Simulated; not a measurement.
**GaNH₄O: nudged elastic band**

GaNH₄O, computed with RKS B3LYP/def2-SVP.

It belongs to a series of runs on one base structure; here: band between the two ends. Figures and captions count atoms from 1; the log counts them from 0 in places.

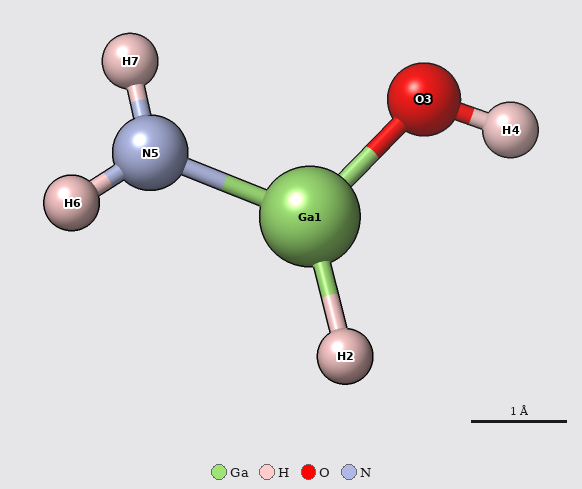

The input geometry (ball-and-stick view, seen at an oblique angle; atoms are numbered from 1 in the order of the input). Sticks mark near contacts. Bond lengths as drawn: Ga–H 1.56 Å, Ga–N 1.81 Å, Ga–O 1.80 Å, H–N 1.01 Å and H–O 0.96 Å.

**Input**
```yaml
crystal:
  periodic: [false, false, false]
  atoms:
    - { symbol: Ga, position_ang: [0.108544, -0.275334, 0.301051] }
    - { symbol: H, position_ang: [0.027277, -0.699466, 1.799287] }
    - { symbol: O, position_ang: [1.654377, -0.0022, -0.572839] }
    - { symbol: H, position_ang: [2.446624, -0.144128, -0.04081] }
    - { symbol: "N", position_ang: [-1.331157, 0.002008, -0.761247] }
    - { symbol: H, position_ang: [-2.29518, -0.112733, -0.473774] }
    - { symbol: H, position_ang: [-1.248285, 0.279955, -1.733167] }
basis:
  gaussian: { orbitals: def2-SVP }
hamiltonian:
  xc: b3lyp
neb:
  order_check: false
  images: 5
  f_tol: 0.03
  max_iterations: 60
  final_atoms:
    - { symbol: Ga, position_ang: [-0.63544726, 1.02184085, 0.84426115] }
    - { symbol: H, position_ang: [1.67944278, -0.83724096, 0.93342386] }
    - { symbol: O, position_ang: [1.39579211, -0.21500759, 0.24842158] }
    - { symbol: H, position_ang: [0.65383053, -0.65762807, -0.24157206] }
    - { symbol: "N", position_ang: [-1.0310244, -0.07491329, -0.74085522] }
    - { symbol: H, position_ang: [-1.97701206, -0.44153658, -0.86362884] }
    - { symbol: H, position_ang: [-0.7233817, 0.25258764, -1.66154947] }
  initial_path:
    images:
      - { positions_ang: [[0.108544, -0.275334, 0.301051], [0.027277, -0.699466, 1.799287], [1.654377, -0.0022, -0.572839], [2.446624, -0.144128, -0.04081], [-1.331157, 0.002008, -0.761247], [-2.29518, -0.112733, -0.473774], [-1.248285, 0.279955, -1.733167]] }
      - { positions_ang: [[0.06976182, -0.1898947, 0.20540375], [0.36897764, -0.50665116, 1.67545561], [1.75177607, 0.00640545, -0.25314628], [2.39341285, -0.39424635, 0.01903867], [-1.4434562, 0.00589923, -0.83063242], [-2.29801507, -0.35336064, -0.63738435], [-1.48025712, 0.47995017, -1.66023399]] }
      - { positions_ang: [[0.03097965, -0.1044554, 0.10975651], [0.71067828, -0.31383632, 1.55162422], [1.84917514, 0.0150109, 0.06654643], [2.34020171, -0.64436471, 0.07888735], [-1.5557554, 0.00979046, -0.90001784], [-2.30085014, -0.59398828, -0.80099469], [-1.71222924, 0.67994534, -1.58730098]] }
      - { positions_ang: [[-0.00780253, -0.0190161, 0.01410926], [1.05237892, -0.12102148, 1.42779283], [1.94657421, 0.02361636, 0.38623915], [2.28699056, -0.89448306, 0.13873602], [-1.6680546, 0.01368169, -0.96940326], [-2.30368521, -0.83461592, -0.96460504], [-1.94420136, 0.87994051, -1.51436797]] }
      - { positions_ang: [[-0.21701744, 0.32793622, 0.29082656], [1.2614002, -0.35976131, 1.26300318], [1.76298017, -0.05592496, 0.34029996], [1.74260389, -0.8155314, 0.01196666], [-1.4557112, -0.01584997, -0.89322058], [-2.19479416, -0.70358947, -0.9309463], [-1.53726147, 0.67082289, -1.56342847]] }
      - { positions_ang: [[-0.42623235, 0.67488853, 0.56754385], [1.47042149, -0.59850114, 1.09821352], [1.57938614, -0.13546627, 0.29436077], [1.19821721, -0.73657973, -0.1148027], [-1.2433678, -0.04538163, -0.8170379], [-2.08590311, -0.57256303, -0.89728757], [-1.13032158, 0.46170527, -1.61248897]] }
      - { positions_ang: [[-0.63544726, 1.02184085, 0.84426115], [1.67944278, -0.83724096, 0.93342386], [1.39579211, -0.21500759, 0.24842158], [0.65383053, -0.65762807, -0.24157206], [-1.0310244, -0.07491329, -0.74085522], [-1.97701206, -0.44153658, -0.86362884], [-0.7233817, 0.25258764, -1.66154947]] }
```

Launched with:
```bash
dft run input.yaml --threads 2 --pin off --max-ram 3072MiB --backend cpu --events-out ev --progress --plain --runs-dir out
```

**The program's output**
```
Engine: dft, aarch64-unknown-linux-gnu
Functional definition: B3LYP
  parameter a0 = 0.2
  parameter ax = 0.72
  parameter ac = 0.81
  exchange = (1 - a0 - ax)*slater_x + ax*b88_x + a0*exact_x
  correlation = (1 - ac)*vwn_rpa_c + ac*lyp_c
855 factors; integrals over basis functions are off by at most 4.6e-4 eV
mean field evaluation 1: about -55961.2199 eV, gradient 8.1e1 eV
mean field evaluation 2: about -55922.7248 eV, gradient 1.5e2 eV
mean field evaluation 4: about -55973.1745 eV, gradient 4.5e0 eV
mean field evaluation 8: about -55973.2247 eV, gradient 2.6e-1 eV
mean field evaluation 16: about -55973.2248 eV, gradient 1.9e-5 eV
mean field -55973.22479705 eV, -2056.9780712770 hartree, gradient 1.9e-5 eV, S^2 0.000000; 0 other end points of the search recorded, 0 dependent functions left out
the calculation of the forces begins
reference -55973.22502512 eV, -2056.9780796584 hartree; 25, 25 occupied and 55, 55 virtual orbitals, 855 factors
857 factors; integrals over basis functions are off by at most 7.8e-4 eV
mean field evaluation 32: about -55972.7003 eV, gradient 2.4e-5 eV
mean field -55972.70033161 eV, -2056.9587975277 hartree, gradient 2.4e-5 eV, S^2 0.000000; 0 other end points of the search recorded, 0 dependent functions left out
[... from here on the field's lines of each further geometry are left out, up to the last ...]
NEB iter   1: max|band force component| = 1.151e1 eV/Å  barrier→ = 3.6215 eV  barrier← = 3.0971 eV  Δτ_max = 0.1988 Å  (187 SCF iters)
NEB iter   2: max|band force component| = 1.949e0 eV/Å  barrier→ = 3.0274 eV  barrier← = 2.5029 eV  Δτ_max = 0.1964 Å  (153 SCF iters)
NEB iter   3: max|band force component| = 1.232e0 eV/Å  barrier→ = 2.4105 eV  barrier← = 1.8860 eV  Δτ_max = 0.2000 Å  (147 SCF iters)
NEB iter   4: max|band force component| = 9.148e-1 eV/Å  barrier→ = 1.8910 eV  barrier← = 1.3665 eV  Δτ_max = 0.2000 Å  (148 SCF iters)
NEB iter   5: max|band force component| = 1.972e0 eV/Å  barrier→ = 2.1797 eV  barrier← = 1.6552 eV  Δτ_max = 0.0999 Å  (148 SCF iters)
NEB iter   6: max|band force component| = 7.219e-1 eV/Å  barrier→ = 2.1650 eV  barrier← = 1.6405 eV  Δτ_max = 0.1996 Å  (146 SCF iters)
NEB iter   7: max|band force component| = 1.184e0 eV/Å  barrier→ = 2.1372 eV  barrier← = 1.6127 eV  CI = image 2  Δτ_max = 0.1850 Å  (141 SCF iters)
NEB iter   8: max|band force component| = 1.790e0 eV/Å  barrier→ = 2.2876 eV  barrier← = 1.7632 eV  CI = image 2  Δτ_max = 0.0998 Å  (140 SCF iters)
NEB iter   9: max|band force component| = 1.239e0 eV/Å  barrier→ = 2.4458 eV  barrier← = 1.9214 eV  CI = image 2  Δτ_max = 0.2000 Å  (145 SCF iters)
NEB iter  10: max|band force component| = 4.066e-1 eV/Å  barrier→ = 2.4141 eV  barrier← = 1.8897 eV  CI = image 2  Δτ_max = 0.1039 Å  (142 SCF iters)
NEB iter  11: max|band force component| = 3.918e-1 eV/Å  barrier→ = 2.3906 eV  barrier← = 1.8662 eV  CI = image 2  Δτ_max = 0.0511 Å  (139 SCF iters)
NEB iter  12: max|band force component| = 1.810e-1 eV/Å  barrier→ = 2.3953 eV  barrier← = 1.8709 eV  CI = image 2  Δτ_max = 0.0205 Å  (129 SCF iters)
NEB iter  13: max|band force component| = 4.580e-2 eV/Å  barrier→ = 2.3934 eV  barrier← = 1.8690 eV  CI = image 2  Δτ_max = 0.0154 Å  (129 SCF iters)
NEB iter  14: max|band force component| = 3.024e-2 eV/Å  barrier→ = 2.3929 eV  barrier← = 1.8685 eV  CI = image 2  Δτ_max = 0.0182 Å  (134 SCF iters)
NEB iter  15: max|band force component| = 4.360e-2 eV/Å  barrier→ = 2.3927 eV  barrier← = 1.8683 eV  CI = image 2  Δτ_max = 0.0091 Å  (127 SCF iters)
the calculation of the forces begins
reference -55972.66026617 eV, -2056.9573251498 hartree; 25, 25 occupied and 55, 55 virtual orbitals, 857 factors
855 factors; integrals over basis functions are off by at most 8.9e-4 eV
mean field -55970.83210774 eV, -2056.8901415669 hartree, gradient 1.9e-5 eV, S^2 0.000000; 1 other end points of the search recorded, 0 dependent functions left out
the calculation of the forces begins
reference -55970.83233374 eV, -2056.8901498721 hartree; 25, 25 occupied and 55, 55 virtual orbitals, 855 factors
NEB iter  16: max|band force component| = 7.161e-3 eV/Å  barrier→ = 2.3927 eV  barrier← = 1.8682 eV  CI = image 2  Δτ_max = 0.0000 Å  (259 SCF iters)
```

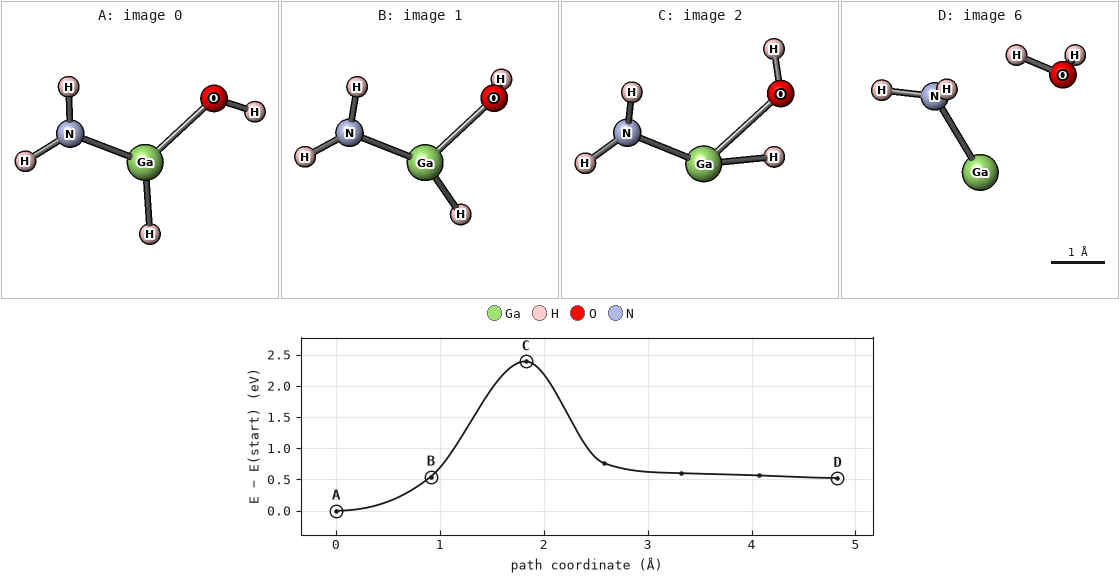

Images of the last band (counted from 0; ball-and-stick, seen at a tilt) above the energy along the path; the line is a cubic interpolation that uses the forces. The highest image is number 2, 2.393 eV above the start and 1.868 eV above the end (the climbing image); the end lies 0.524 eV above the start. The path is 4.83 Å long. The band converged in 16 iterations.

```
Total energy: -55970.83233374 eV, -2056.8901498721 hartree
Atom 0 at    -0.344098    -0.210340     0.626874 Å, force    -0.001783     0.002126    -0.003038 eV/Å
Atom 1 at     1.034755    -0.421028     1.454579 Å, force     0.003481    -0.000701     0.000524 eV/Å
Atom 2 at     1.561615     0.170958     0.185979 Å, force    -0.002148    -0.001543     0.003375 eV/Å
Atom 3 at     2.060430    -0.442737    -0.382460 Å, force    -0.000810     0.000241    -0.000071 eV/Å
Atom 4 at    -1.417198    -0.155480    -0.852325 Å, force     0.005002     0.001204    -0.001877 eV/Å
Atom 5 at    -2.431113    -0.207246    -0.814658 Å, force    -0.000437    -0.000594     0.001962 eV/Å
Atom 6 at    -1.102192     0.313975    -1.699488 Å, force    -0.003307    -0.000733    -0.000875 eV/Å
Dipole moment:    -0.230556    -0.140486    -0.289748 e Å
this run last wrote the band of iteration 16 to [file]
```

**The last band as extended XYZ (Å, eV, eV/Å)**
```
7
Properties=species:S:1:pos:R:3:forces:R:3 image=0 energy=-55973.22480
Ga    0.1085   -0.2753    0.3011   -0.0004  -0.0094   0.0212
H     0.0273   -0.6995    1.7993    0.0032  -0.0014  -0.0022
O     1.6544   -0.0022   -0.5728    0.0180   0.0018  -0.0039
H     2.4466   -0.1441   -0.0408   -0.0086   0.0033   0.0002
N    -1.3312    0.0020   -0.7612    0.0220   0.0055  -0.0177
H    -2.2952   -0.1127   -0.4738   -0.0242   0.0032   0.0084
H    -1.2483    0.2800   -1.7332   -0.0101  -0.0029  -0.0060
7
Properties=species:S:1:pos:R:3:forces:R:3 image=1 energy=-55972.67979
Ga   -0.0342   -0.1823    0.4453    0.5855   0.0015  -0.3293
H     0.4968   -0.5747    1.8343   -0.9266  -0.3131   0.6547
O     1.5606    0.2808   -0.2679    0.0011   0.2538  -0.8593
H     2.1601   -0.4737   -0.2883    0.1915   0.0406   0.0990
N    -1.3656   -0.1087   -0.7907    0.0804   0.0595   0.1436
H    -2.3758   -0.1748   -0.7267    0.0865  -0.0106   0.2223
H    -1.0798    0.2815   -1.6875   -0.0185  -0.0316   0.0691
7
Properties=species:S:1:pos:R:3:forces:R:3 image=2 energy=-55970.83211
Ga   -0.3441   -0.2103    0.6269   -0.0018   0.0021  -0.0030
H     1.0348   -0.4210    1.4546    0.0035  -0.0007   0.0005
O     1.5616    0.1710    0.1860   -0.0021  -0.0015   0.0034
H     2.0604   -0.4427   -0.3825   -0.0008   0.0002  -0.0001
N    -1.4172   -0.1555   -0.8523    0.0050   0.0012  -0.0019
H    -2.4311   -0.2072   -0.8147   -0.0004  -0.0006   0.0020
H    -1.1022    0.3140   -1.6995   -0.0033  -0.0007  -0.0009
7
Properties=species:S:1:pos:R:3:forces:R:3 image=3 energy=-55972.45963
Ga   -0.7235   -0.3493    0.8288   -0.3901  -0.0826   0.2132
H     1.5188   -0.3584    1.1745    0.4814   0.1317  -0.2709
O     1.5636    0.1531    0.3397    0.0141  -0.0512   0.1494
H     2.0224   -0.4134   -0.3030   -0.0511  -0.0492   0.1036
N    -1.4541   -0.1169   -0.8744   -0.0382   0.0419  -0.0296
H    -2.4623   -0.2450   -0.9553   -0.0338   0.0020  -0.1434
H    -1.1027    0.3780   -1.6918    0.0177   0.0074  -0.0223
7
Properties=species:S:1:pos:R:3:forces:R:3 image=4 energy=-55972.62381
Ga   -0.9233    0.0941    1.0022   -0.0172   0.0033   0.0150
H     1.8807   -0.1628    1.0953    0.0296   0.0053  -0.0092
O     1.4247    0.0234    0.2610   -0.0147  -0.0025   0.0011
H     1.5519   -0.7760   -0.2730   -0.0325  -0.0010  -0.0084
N    -1.3864   -0.0930   -0.8209    0.0091  -0.0004   0.0057
H    -2.3626   -0.1719   -1.1065    0.0091  -0.0077  -0.0147
H    -0.8227    0.1343   -1.6397    0.0165   0.0028   0.0105
7
Properties=species:S:1:pos:R:3:forces:R:3 image=5 energy=-55972.66005
Ga   -0.8349    0.6347    0.9696   -0.0029   0.0181   0.0021
H     1.8853   -0.4508    0.9637    0.0001  -0.0148  -0.0092
O     1.3969   -0.0664    0.2212   -0.0008  -0.0017   0.0029
H     0.9780   -0.8190   -0.2316   -0.0440   0.0208  -0.0117
N    -1.2086   -0.1036   -0.7593    0.0171  -0.0073   0.0024
H    -2.1778   -0.2625   -1.0406    0.0162  -0.0239   0.0045
H    -0.6767    0.1156   -1.6044    0.0142   0.0088   0.0089
7
Properties=species:S:1:pos:R:3:forces:R:3 image=6 energy=-55972.70033
Ga   -0.6354    1.0218    0.8443    0.0001  -0.0029  -0.0046
H     1.6794   -0.8372    0.9334   -0.0099  -0.0049  -0.0075
O     1.3958   -0.2150    0.2484    0.0012   0.0189   0.0056
H     0.6538   -0.6576   -0.2416   -0.0020  -0.0125  -0.0027
N    -1.0310   -0.0749   -0.7409    0.0209   0.0040   0.0099
H    -1.9770   -0.4415   -0.8636   -0.0116  -0.0030   0.0023
H    -0.7234    0.2526   -1.6615    0.0014   0.0004  -0.0030
```

**Results in brief**

```json
{"quantity": "outcome", "value": "converged"}
{"quantity": "highest image above the start", "value": "2.393 eV"}
{"quantity": "highest image above the end", "value": "1.868 eV"}
{"quantity": "hardware", "value": "2 threads of Arm Neoverse V2, 24 GiB of memory available, shared host"}
{"quantity": "wall time", "value": "1.8 min (CPU time 3.4 min)"}
{"quantity": "peak memory", "value": "0.15 GiB"}
```

**Remarks**

Whether the highest image is a saddle point, and of what order, was not checked.
